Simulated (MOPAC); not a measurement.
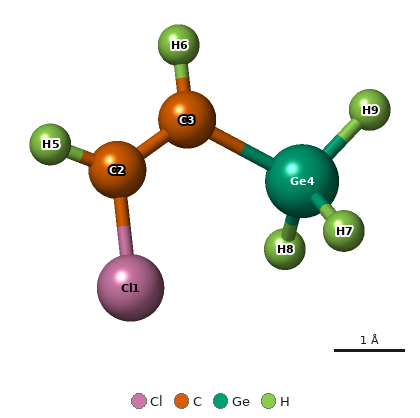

*The structure as given in the input (ball-and-stick view, seen at a tilt; atoms are numbered from 1 in the order of the input). Sticks mark near contacts.*

# Property calculation of C2H5ClGe

- system: C2H5ClGe, SMILES ClC=[CH][GeH3]
- method: PM6-DH2, closed shell, dispersion DH2, COSMO solvent dichloromethane (MOPAC 23.2.5)

The geometry comes from this level: GFN2-xTB.

The input (input.mop)
```
PM6-DH2 1SCF PRTINT LOCALIZE MULLIK EPS=8.93 ENPART THREADS=1 AUX(PRECISION=6)
PM6-DH2 properties

Cl -0.13637 1 -0.14043 1 -2.19764 1
C   0.82117 1  0.74203 1 -1.08545 1
C   0.62105 1  0.56893 1  0.20921 1
Ge -0.75028 1 -0.67947 1  0.80116 1
H   1.54535 1  1.40004 1 -1.54304 1
H   1.22653 1  1.12673 1  0.90774 1
H  -2.09159 1 -0.26279 1  0.30236 1
H  -0.45664 1 -2.05587 1  0.31075 1
H  -0.77923 1 -0.69916 1  2.29491 1
```

File mol.xyz
```
9
PM6-DH2 properties
Cl    -0.136370    -0.140430    -2.197640
C      0.821170     0.742030    -1.085450
C      0.621050     0.568930     0.209210
Ge    -0.750280    -0.679470     0.801160
H      1.545350     1.400040    -1.543040
H      1.226530     1.126730     0.907740
H     -2.091590    -0.262790     0.302360
H     -0.456640    -2.055870     0.310750
H     -0.779230    -0.699160     2.294910
```

Launched with:
```bash
obabel mol.xyz -omop -xk "PM6-DH2 1SCF PRTINT LOCALIZE MULLIK EPS=8.93 ENPART THREADS=1 AUX(PRECISION=6)" -O input.mop
mopac input.mop
```

The program's output
```
MOPAC v23.2.5
PM6-DH2 CALCULATION RESULTS

 *  PM6-DH2    - CORRECT DISPERSION AND HYDROGEN BOND TERMS USING PM6-DH2
 *  EPS=8.93   - USE COSMO IMPLICIT SOLVATION MODEL
 *  1SCF       - DO 1 SCF AND THEN STOP
 *  THREADS=1  - MULTI-THREADING NOT USED
 *  PRTINT     - INTERATOMIC DISTANCES TO BE PRINTED
 *  AUX        - OUTPUT AUXILIARY INFORMATION
 *  ENPART     - ENERGY TO BE PARTITIONED INTO COMPONENTS
 *  LOCALIZE   - LOCALIZED ORBITALS TO BE PRINTED
 *  MULLIK     - THE MULLIKEN ANALYSIS TO BE PERFORMED
PM6-DH2 1SCF PRTINT LOCALIZE MULLIK EPS=8.93 ENPART THREADS=1 AUX(PRECISION=6)
 PM6-DH2 properties

   ATOM   CHEMICAL          X               Y               Z
  NUMBER   SYMBOL      (ANGSTROMS)     (ANGSTROMS)     (ANGSTROMS)

     1      Cl         -0.13637000  *  -0.14043000  *  -2.19764000  *
     2       C          0.82117000  *   0.74203000  *  -1.08545000  *
     3       C          0.62105000  *   0.56893000  *   0.20921000  *
     4      Ge         -0.75028000  *  -0.67947000  *   0.80116000  *
     5       H          1.54535000  *   1.40004000  *  -1.54304000  *
     6       H          1.22653000  *   1.12673000  *   0.90774000  *
     7       H         -2.09159000  *  -0.26279000  *   0.30236000  *
     8       H         -0.45664000  *  -2.05587000  *   0.31075000  *
     9       H         -0.77923000  *  -0.69916000  *   2.29491000  *

          CARTESIAN COORDINATES

    NO.       ATOM           X           Y           Z

     1        Cl         -0.1364     -0.1404     -2.1976
     2         C          0.8212      0.7420     -1.0855
     3         C          0.6211      0.5689      0.2092
     4        Ge         -0.7503     -0.6795      0.8012
     5         H          1.5454      1.4000     -1.5430
     6         H          1.2265      1.1267      0.9077
     7         H         -2.0916     -0.2628      0.3024
     8         H         -0.4566     -2.0559      0.3108
     9         H         -0.7792     -0.6992      2.2949

           Empirical Formula: C2 H5 Cl Ge  =     9 atoms

      MOLECULAR POINT GROUP   :   Cs

      RHF CALCULATION, NO. OF DOUBLY OCCUPIED LEVELS = 12

            INTERATOMIC DISTANCES

                 Cl  1       C  2       C  3      Ge  4       H  5       H  6
 ------------------------------------------------------------------------------
    Cl    1   0.000000
     C    2   1.712479   0.000000
     C    3   2.621031   1.321422   0.000000
    Ge    4   3.108094   2.837149   1.946652   0.000000
     H    5   2.372705   1.080186   2.148361   3.884527   0.000000
     H    6   3.620301   2.070052   1.079672   2.679831   2.486497   0.000000
     H    7   3.176139   3.379327   2.838812   1.490482   4.404298   3.647900
     H    8   3.172303   3.377931   2.839243   1.490370   4.403160   3.649438
     H    9   4.572576   4.008135   2.814068   1.494160   4.953804   3.046504

                  H  7       H  8       H  9
 ------------------------------------------
     H    7   0.000000
     H    8   2.426575   0.000000
     H    9   2.425482   2.425205   0.000000

          *********************************************
          *                                           *
          *                 WARNING                   *
          *                                           *
          *********************************************

          Dispersion parameters missing for Germanium

          *********************************************
          *                                           *
          *              END OF WARNING               *
          *                                           *
          *********************************************

 -------------------------------------------------------------------------------
 PM6-DH2 1SCF PRTINT LOCALIZE MULLIK EPS=8.93 ENPART THREADS=1 AUX(PRECISION=6)
 PM6-DH2 properties

     1SCF WAS SPECIFIED, SO BFGS WAS NOT USED
     SCF FIELD WAS ACHIEVED

                              PM6-DH2 CALCULATION

          FINAL HEAT OF FORMATION =         22.41382 KCAL/MOL =      93.77944 KJ/MOL
          VAN DER WAALS AREA      =        126.70 SQUARE ANGSTROMS

          DIELECTRIC ENERGY       =         -0.08368 EV
          COSMO AREA              =        126.70 SQUARE ANGSTROMS
          COSMO VOLUME            =        119.25 CUBIC ANGSTROMS

          IONIZATION POTENTIAL    =         10.162111 EV
          HOMO LUMO ENERGIES (EV) =        -10.162  0.482
          NO. OF FILLED LEVELS    =         12
          MOLECULAR WEIGHT        =        137.1045         POINT GROUP:  Cs

          MOLECULAR DIMENSIONS (Angstroms)

            Atom       Atom       Distance
            H     9    H     5     4.95380
           Cl     1    H     6     3.40517
            H     7    H     8     2.42657

          SCF CALCULATIONS        =          2

          WALL-CLOCK TIME         =      0.020 SECONDS
          COMPUTATION TIME        =      0.017 SECONDS

   ATOM   CHEMICAL          X               Y               Z
  NUMBER   SYMBOL      (ANGSTROMS)     (ANGSTROMS)     (ANGSTROMS)

     1      Cl         -0.13637000  *  -0.14043000  *  -2.19764000  *
     2       C          0.82117000  *   0.74203000  *  -1.08545000  *
     3       C          0.62105000  *   0.56893000  *   0.20921000  *
     4      Ge         -0.75028000  *  -0.67947000  *   0.80116000  *
     5       H          1.54535000  *   1.40004000  *  -1.54304000  *
     6       H          1.22653000  *   1.12673000  *   0.90774000  *
     7       H         -2.09159000  *  -0.26279000  *   0.30236000  *
     8       H         -0.45664000  *  -2.05587000  *   0.31075000  *
     9       H         -0.77923000  *  -0.69916000  *   2.29491000  *

                             CARTESIAN COORDINATES

   1   Cl       -0.136370000    -0.140430000    -2.197640000
   2    C        0.821170000     0.742030000    -1.085450000
   3    C        0.621050000     0.568930000     0.209210000
   4   Ge       -0.750280000    -0.679470000     0.801160000
   5    H        1.545350000     1.400040000    -1.543040000
   6    H        1.226530000     1.126730000     0.907740000
   7    H       -2.091590000    -0.262790000     0.302360000
   8    H       -0.456640000    -2.055870000     0.310750000
   9    H       -0.779230000    -0.699160000     2.294910000

            INTERATOMIC DISTANCES

                 Cl  1       C  2       C  3      Ge  4       H  5       H  6
 ------------------------------------------------------------------------------
    Cl    1   0.000000
     C    2   1.712479   0.000000
     C    3   2.621031   1.321422   0.000000
    Ge    4   3.108094   2.837149   1.946652   0.000000
     H    5   2.372705   1.080186   2.148361   3.884527   0.000000
     H    6   3.620301   2.070052   1.079672   2.679831   2.486497   0.000000
     H    7   3.176139   3.379327   2.838812   1.490482   4.404298   3.647900
     H    8   3.172303   3.377931   2.839243   1.490370   4.403160   3.649438
     H    9   4.572576   4.008135   2.814068   1.494160   4.953804   3.046504

                  H  7       H  8       H  9
 ------------------------------------------
     H    7   0.000000
     H    8   2.426575   0.000000
     H    9   2.425482   2.425205   0.000000

           Empirical Formula: C2 H5 Cl Ge  =     9 atoms

      MOLECULAR POINT GROUP   :   Cs

                  EIGENVALUES
 -28.27894 -25.68673 -20.78444 -18.90824 -16.61374 -14.55644 -13.32570 -12.13274
 -11.91826 -11.49659 -10.90946 -10.16211   0.48192   0.73687   1.28155   2.54874
   2.62648   3.71316   5.10974   5.43444   5.95633  88.42615  88.43561  88.51335
  88.89490  88.90675

              NET ATOMIC CHARGES AND DIPOLE CONTRIBUTIONS

  ATOM NO.   TYPE          CHARGE      No. of ELECS.   s-Pop       p-Pop       d-Pop
    1         Cl          -0.123843        7.1238     1.98795     5.12891     0.00699
    2          C          -0.097612        4.0976     1.12850     2.96912
    3          C          -0.244262        4.2443     1.13503     3.10923
    4         Ge          -0.242185        4.2422     1.18731     3.05487
    5          H           0.187070        0.8129     0.81293
    6          H           0.179402        0.8206     0.82060
    7          H           0.118136        0.8819     0.88186
    8          H           0.118580        0.8814     0.88142
    9          H           0.104714        0.8953     0.89529
 DIPOLE           X         Y         Z       TOTAL
 POINT-CHG.     0.447     0.416     1.537     1.654
 HYBRID         0.066     0.059    -0.216     0.233
 SUM            0.513     0.475     1.321     1.495

          ATOMIC ORBITAL ELECTRON POPULATIONS

     Atom    s        px        py        pz      x^2-y^2     xz        z^2       yz        xy
    1 Cl   1.98795   1.72343   1.75865   1.64682   0.00049   0.00182   0.00167   0.00162   0.00139
    2  C   1.12850   1.00403   1.00934   0.95575
    3  C   1.13503   1.04200   1.03561   1.03162
    4 Ge   1.18731   0.98869   1.00565   1.06054
    5  H   0.81293
    6  H   0.82060
    7  H   0.88186
    8  H   0.88142
    9  H   0.89529

          NUMBER OF ITERATIONS =   8
          LOCALIZATION VALUE =   7.482557424

 NUMBER OF CENTERS  LMO ENERGY     COMPOSITION OF ORBITALS
                                   (AS PERCENT OF THE LMO)

  1    1.0000        -25.38225   CL 1 100.0
  2    2.0084        -22.08421   C  2 51.01   C  3 48.76
  3    1.9527        -18.68967   C  2 59.11   H  5 40.33
  4    1.9583        -17.93191   CL 1 58.16   C  2 41.52
  5    1.9797        -17.88634   C  3 58.15   H  6 40.85
  6    2.0097        -15.21958   C  3 54.76   GE 4 44.47
  7    1.9821        -14.25084   GE 4 55.84   H  7 43.90
  8    1.9819        -14.24903   GE 4 55.86   H  8 43.88
  9    1.9810        -14.17182   GE 4 55.35   H  9 44.54
 10    1.0422        -11.74624   CL 1 97.94   C  3  1.06
 11    1.0119        -11.65592   CL 1 99.41
 12    2.0095        -11.50558   C  2 50.97   C  3 48.77

                     LOCALIZED ORBITALS

    ROOT NO.    1           2           3           4           5           6

           -25.38225   -22.08421   -18.68967   -17.93191   -17.88634   -15.21958

  S Cl   1   0.99270     0.00131    -0.00096     0.09186     0.00635     0.00404
 PX Cl   1  -0.06492     0.00647    -0.00310     0.42265     0.02853     0.01749
 PY Cl   1  -0.05985     0.00598    -0.00289     0.38951     0.02629     0.01614
 PZ Cl   1  -0.08197     0.00720    -0.00727     0.49212     0.03296     0.02222
 X2 Cl   1  -0.00008    -0.00041     0.00199     0.00097    -0.00000    -0.00000
 XZ Cl   1  -0.00141    -0.01785     0.01317     0.01551     0.00107    -0.00124
 Z2 Cl   1  -0.00057    -0.01918    -0.01211     0.00302     0.00075    -0.01486
 YZ Cl   1  -0.00130    -0.01642     0.01204     0.01429     0.00098    -0.00132
 XY Cl   1  -0.00101    -0.00469     0.02296     0.01187     0.00005    -0.00013

  S  C   2   0.00102    -0.46627     0.49824     0.31212    -0.03250     0.00257
 PX  C   2  -0.00006     0.09873     0.38245    -0.32360     0.04180     0.03937
 PY  C   2  -0.00004     0.09383     0.34727    -0.29807     0.03847     0.03613
 PZ  C   2   0.00085    -0.52354    -0.27570    -0.35250     0.04170     0.02426

  S  C   3  -0.00089    -0.42182    -0.02836    -0.01716     0.45636    -0.42259
 PX  C   3   0.00182    -0.07272     0.02640    -0.01314     0.32807     0.42443
 PY  C   3   0.00167    -0.05501     0.02407    -0.01194     0.30258     0.38620
 PZ  C   3   0.00146     0.54896    -0.00450     0.00889     0.41723    -0.19922

  S Ge   4   0.00092     0.01393     0.02031    -0.00893    -0.01595    -0.31894
 PX Ge   4   0.00140     0.00945     0.03143    -0.00933     0.00334    -0.41194
 PY Ge   4   0.00127     0.00901     0.02862    -0.00854     0.00316    -0.37493
 PZ Ge   4  -0.00153     0.01048    -0.01302    -0.00304     0.01758     0.18080

  S  H   5  -0.00067     0.01743     0.63508    -0.02995    -0.00223    -0.03608

  S  H   6  -0.00224     0.00346    -0.00096     0.03558     0.63917     0.01225

  S  H   7  -0.00033    -0.00029    -0.00023    -0.00029     0.01759     0.02317

  S  H   8  -0.00033     0.00017    -0.00022    -0.00031     0.01766     0.02318

  S  H   9   0.00084    -0.02098    -0.00088     0.01013    -0.00831     0.02187

    ROOT NO.    7           8           9          10          11          12

           -14.25084   -14.24903   -14.17182   -11.74624   -11.65592   -11.50558

  S Cl   1   0.00037     0.00037     0.00040    -0.00003     0.00458    -0.00001
 PX Cl   1   0.00011     0.00275     0.00306    -0.66606    -0.48378    -0.00085
 PY Cl   1   0.00278    -0.00012     0.00280     0.73195    -0.43274     0.00083
 PZ Cl   1   0.00216     0.00218     0.00117    -0.00730     0.75681    -0.00007
 X2 Cl   1   0.00263    -0.00239    -0.00003    -0.00214    -0.00003    -0.01493
 XZ Cl   1  -0.00797    -0.00239     0.00050    -0.00047     0.00037    -0.01007
 Z2 Cl   1   0.00659     0.00668     0.00096    -0.00000    -0.00036     0.00001
 YZ Cl   1  -0.00154    -0.00774     0.00046     0.00050     0.00034     0.01119
 XY Cl   1   0.00067     0.00118    -0.00024     0.00019    -0.00020     0.00131

  S  C   2  -0.00198    -0.00200     0.00729    -0.00002     0.00659     0.00358
 PX  C   2   0.02082    -0.01750     0.00262    -0.06700    -0.01485    -0.48221
 PY  C   2  -0.01947     0.02247     0.00259     0.07345    -0.01298     0.52648
 PZ  C   2   0.00305     0.00271     0.01469    -0.00061     0.03089     0.00016

  S  C   3  -0.01101    -0.01100    -0.01575     0.00007    -0.03360     0.00338
 PX  C   3  -0.02028     0.02379     0.00388     0.06939     0.00649    -0.47034
 PY  C   3   0.02574    -0.02256     0.00352    -0.07602     0.00569     0.51609
 PZ  C   3  -0.00808    -0.00777     0.01115     0.00051     0.01642    -0.00806

  S Ge   4   0.40744     0.40764     0.39849    -0.00000     0.00473    -0.00010
 PX Ge   4  -0.54664     0.15505     0.01007    -0.00006     0.01196    -0.01940
 PY Ge   4   0.20515    -0.56433     0.01213    -0.00001     0.01074     0.02108
 PZ Ge   4  -0.22689    -0.22345     0.62808     0.00007    -0.03306    -0.00024

  S  H   5   0.00100     0.00102    -0.00321    -0.00007     0.02488    -0.00015

  S  H   6   0.01080     0.01083     0.00103    -0.00002     0.00949    -0.00003

  S  H   7   0.66257    -0.01127    -0.01316     0.00630    -0.00847    -0.02599

  S  H   8  -0.01129     0.66240    -0.01317    -0.00628    -0.00853     0.02593

  S  H   9  -0.01261    -0.01258     0.66739    -0.00008     0.02862     0.00022

          BONDING CONTRIBUTION OF EACH M.O.

  0.0001  1.9955  1.9307  1.9245  1.9552  1.9747  1.9677  1.9675  1.9684  0.1208
  0.0355  1.9571 -2.0740 -1.9428 -1.9501 -1.9571 -1.9561 -2.0304 -1.9982 -1.9306
 -1.9347 -0.0091 -0.0030 -0.0096 -0.0004 -0.0014

            For more detail of energy partitioning, add keyword 'LARGE'

                    Total contribution from hydrogen bonds:         0.000 disp.:   -0.334 Tot:    -0.334 kcal/mol

***  SUMMARY OF ENERGY PARTITION  ***
 ---------------------------------------
     ONE-CENTER TERMS

 ELECTRON-NUCLEAR  (ONE-ELECTRON)         -922.7812 EV
 ELECTRON-ELECTRON (TWO-ELECTRON)          369.4665 EV

 TOTAL OF ONE-CENTER TERMS                -553.3147 EV
 ---------------------------------------
     TWO-CENTER TERMS

 RESONANCE ENERGY                          -89.5719 EV
 EXCHANGE ENERGY                           -40.8222 EV

 EXCHANGE + RESONANCE ENERGY:             -130.3940 EV

 ELECTRON-ELECTRON REPULSION              1253.8363 EV
 ELECTRON-NUCLEAR ATTRACTION             -2540.2556 EV
 NUCLEAR-NUCLEAR REPULSION                1323.7178 EV

 TOTAL ELECTROSTATIC INTERACTION            37.2984 EV

 GRAND TOTAL OF TWO-CENTER TERMS           -93.0956 EV
 ---------------------------------------
 ETOT (EONE + ETWO)                       -646.4103 EV

           MULLIKEN POPULATION ANALYSIS

        MULLIKEN POPULATIONS AND CHARGES

      NO.  ATOM   POPULATION      CHARGE
        1   Cl     6.933599      0.066401
        2    C     4.296975     -0.296975
        3    C     4.333693     -0.333693
        4   Ge     4.341612     -0.341612
        5    H     0.769183      0.230817
        6    H     0.769858      0.230142
        7    H     0.849633      0.150367
        8    H     0.849083      0.150917
        9    H     0.856364      0.143636

 *                    *
 * JOB ENDED NORMALLY *
 *                    *

 TOTAL JOB TIME:             0.04 SECONDS

 == MOPAC DONE ==
```

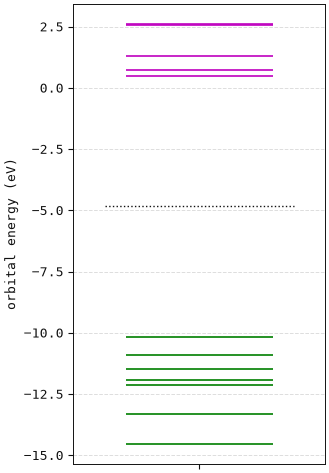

*Orbital energies near the frontier; the dotted line parts filled from empty levels, and levels within 0.02 eV of each other stand side by side.*

Highest filled −10.16 eV, lowest empty 0.48 eV, 10.64 eV apart.

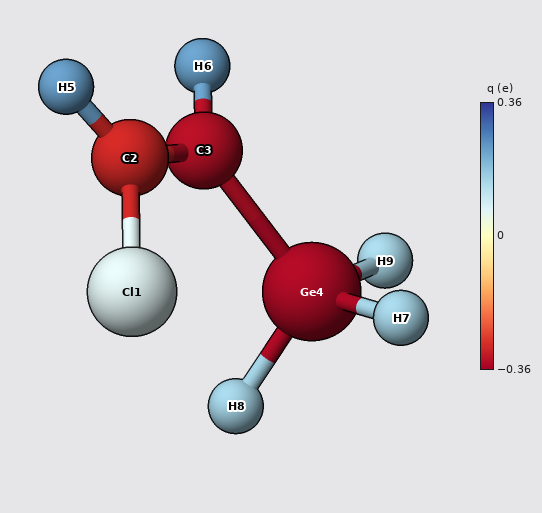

*Mulliken charges, as the colour of each atom (ball-and-stick view, seen at a tilt; atoms are numbered from 1 in the order of the input).*

By element: Cl +0.07, C −0.33 to −0.30, Ge −0.34 and H +0.14 to +0.23 e.

Key numbers

```json
{"quantity": "outcome", "value": "converged"}
{"quantity": "heat of formation", "value": "22.41 kcal/mol"}
{"quantity": "basis functions", "value": "26"}
{"quantity": "HOMO", "value": "−10.16 eV"}
{"quantity": "LUMO", "value": "0.48 eV"}
{"quantity": "dipole moment", "value": "1.49 D"}
{"quantity": "hardware", "value": "1 thread of Arm Neoverse N1, 60 GiB of memory available, shared host"}
{"quantity": "peak memory", "value": "0.12 GiB"}
```

Notes

MOPAC's energies along a path are heats of formation.
